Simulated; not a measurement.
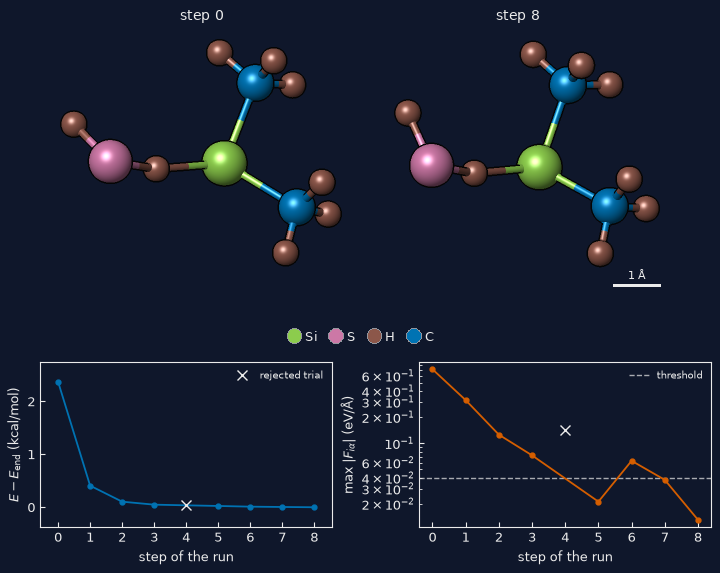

First and last geometry of a constrained relaxation of C₂H₈SSi, with the history of the run. Style: ball-and-stick. Shown at a tilt.

The reaction that was planned forms S2–H3 and breaks Si1–S2, Si1–H3 (atoms numbered from 1 in input order).

These are results of RKS PBE0-D4/def2-SVP, not measurements.

Input file:
```yaml
crystal:
  periodic: [false, false, false]
  atoms:
    - {symbol: Si, position_ang: [-0.243900, -0.312000, 0.500500]}
    - {symbol: S, position_ang: [1.957000, -2.585100, -0.621700]}
    - {symbol: H, position_ang: [0.859100, -1.671200, 0.155000]}
    - {symbol: C, position_ang: [0.508600, 1.432900, 0.695800]}
    - {symbol: C, position_ang: [-1.743700, -0.011300, -0.640500]}
    - {symbol: H, position_ang: [2.827700, -2.404100, 0.361800]}
    - {symbol: H, position_ang: [-0.227800, 2.151900, 1.051300]}
    - {symbol: H, position_ang: [1.341100, 1.443100, 1.395200]}
    - {symbol: H, position_ang: [0.884800, 1.794800, -0.260800]}
    - {symbol: H, position_ang: [-2.510100, 0.579300, -0.141500]}
    - {symbol: H, position_ang: [-1.449000, 0.526800, -1.541200]}
    - {symbol: H, position_ang: [-2.203700, -0.944900, -0.954000]}
basis:
  gaussian: {orbitals: def2-SVP}
hamiltonian: {xc: pbe0, dispersion: d4}
relax: {f_tol: 0.04, max_steps: 150, escape_saddle: false, constraints: [{distance: [1, 2]}, {distance: [0, 1]}, {distance: [0, 2]}]}
```

Run as
```bash
dft run in.yaml --threads 4 --pin off --events-out ev --progress --plain --max-ram 9574MiB
```

Q: Read the history and describe the run.

A: It converged. After 7 accepted moves (8 points after the start) the energy has fallen by 2.37 kcal/mol. The largest force component left free by the constraints goes from 0.72 to 0.013 eV/Å. The line search rejected the trial step at point 4 of the run, counted from 0. The forces were under the threshold at step 5 (counted from 0), but the run went on from there. The largest move after the best rigid fit is that of H6, 0.47 Å. By element the largest moves are H 0.47 Å, Si 0.21 Å, S 0.15 Å, C 0.09 Å. Some distances before and after: S2–H6 1.326 → 1.352 Å, C5–H10 1.089 → 1.106 Å, Si1–C4 1.910 → 1.894 Å, C4–H7 1.089 → 1.104 Å. Bond angles that change, for instance: H3–Si1–C5 119.3° → 111.2°, H3–Si1–C4 118.2° → 113.6°, Si1–C5–H10 111.4° → 108.5°.

Time and hardware: the PBE0-D4/def2-SVP run behind this (12 atoms in its input) needed 6.5 s (wall time) on 4 threads of AMD EPYC 9R45. The host was shared, and the program was a development build.
